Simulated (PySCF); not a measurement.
**Frequency calculation, with input and output: BH3O**

- system: BH3O
- method: RKS PBE0-D4/def2-TZVP, density fitting (PySCF 2.14.0)

The geometry comes from this level: PBE0-D4/def2-TZVP.

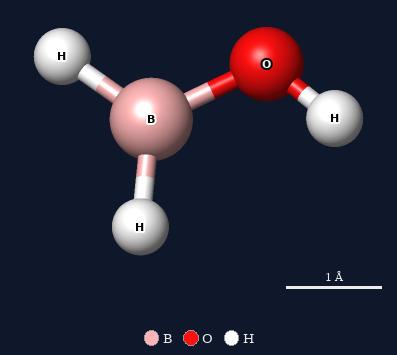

**Figure 1.** The structure as given in the input (ball-and-stick view, seen at a tilt). Bond lengths as drawn: B–H 1.20 Å, B–O 1.35 Å and H–O 0.96 Å.

The input
```python
import json, numpy as np
from pyscf import gto, scf, dft, mp, cc
EV, BOHR = 27.211386245988, 0.529177210903
mol = gto.M(atom="""
B 0.428051 -1.093769 0.259977
O -0.306771 -0.139806 -0.345754
H 1.232616 -0.725341 1.064588
H 0.267486 -2.253937 -0.009389
H -0.936817 -0.488072 -0.981755
""", basis="def2-tzvp", charge=0, spin=0, max_memory=7225, verbose=0)
def mean_field(mol, dm=None):
    mf = dft.RKS(mol, xc="pbe0").density_fit()
    mf.conv_tol = 1e-9; mf.grids.level = 4
    mf.kernel(dm0=dm)
    if not mf.converged: mf = mf.newton().run(mf.mo_coeff, mf.mo_occ)
    assert mf.converged
    return mf
def d4(mol):
    from pyscf.dispersion.dftd4 import DFTD4Dispersion
    real = gto.M(atom=[(mol.atom_pure_symbol(i), mol.atom_coord(i)) for i in range(5)], unit='B', charge=mol.charge, spin=None, basis='def2-svp', verbose=0)
    r = DFTD4Dispersion(real, xc="pbe0", atm=True).get_dispersion(grad=True); return r["energy"], r["gradient"]
def energy_and_gradient(mol, dm=None):
    mf = mean_field(mol, dm); e, g = d4(mol)
    return mf, (mf.e_tot + e) * EV, (mf.nuc_grad_method().kernel()[:5] + g) * EV / BOHR
out = {}
from pyscf.hessian import thermo
mf = mean_field(mol); n = mol.natm; h = mf.Hessian().kernel(); x0 = mol.atom_coords()
for i in range(n):
    for a in range(3):
        g = []
        for s in (1, -1):
            x = x0.copy(); x[i, a] += s * 0.005; g.append(d4(mol.set_geom_(x, unit='B', inplace=False))[1])
        h[i, :, a, :] += (g[0] - g[1]) / 0.01
w = thermo.harmonic_analysis(mol, h, imaginary_freq=False)['freq_wavenumber']; r = w[w > 0] * 1.239842e-4; T = [298.15, 498.15, 698.15, 898.15]
print("Vibrations: " + " ".join(f"{a:.2f}" for a in w) + f" cm⁻¹, zero-point energy {r.sum() / 2:.6f} eV")
A = [r.sum() / 2 + 8.617333e-5 * t * np.log(1 - np.exp(-r / 8.617333e-5 / t)).sum() for t in T]
out.update(energy=(mf.e_tot + d4(mol)[0]) * EV, converged=True, hessian=(h.transpose(0, 2, 1, 3).reshape(3 * n, -1) * EV / BOHR**2).round(5).tolist(), temperatures=T, free_energy=A)
out['s2'] = mf.spin_square()[0]; out['nelec'] = mol.nelec
print(f"Total energy {out['energy']:.6f} eV, <S^2> {out['s2']:.4f}")
json.dump(out, open("out.json", "w"), default=float)
```

Launch command:
```bash
OMP_NUM_THREADS=4 python run.py
```

Output
```
Vibrations: 782.58 883.99 1052.95 1173.11 1182.82 1385.84 2553.74 2656.74 3875.62 cm⁻¹, zero-point energy 0.963817 eV
Total energy -2770.864215 eV, <S^2> 0.0000
```

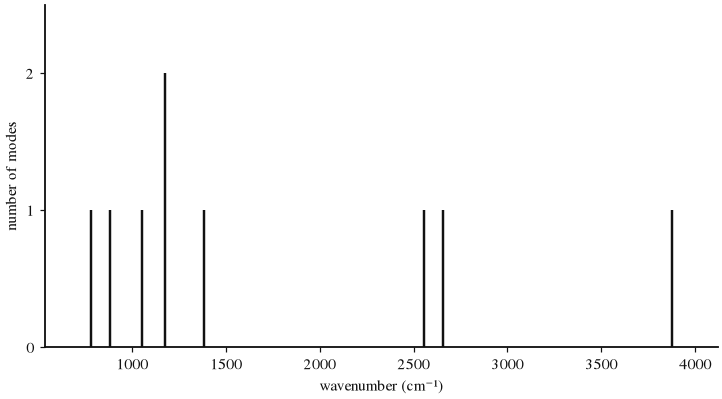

**Figure 2.** Harmonic vibrational wavenumbers from the force constants; neighbouring modes closer than 14 cm⁻¹ are counted in one stick. 9 modes from 783 to 3876 cm⁻¹, none imaginary.

Results in brief

- outcome: converged
- total energy: −2770.8642 eV
- hardware: 4 threads of AMD EPYC, 180 GiB of memory available, shared host
- wall time: 30 s (CPU time 1.8 min)
- peak memory: 1.1 GiB
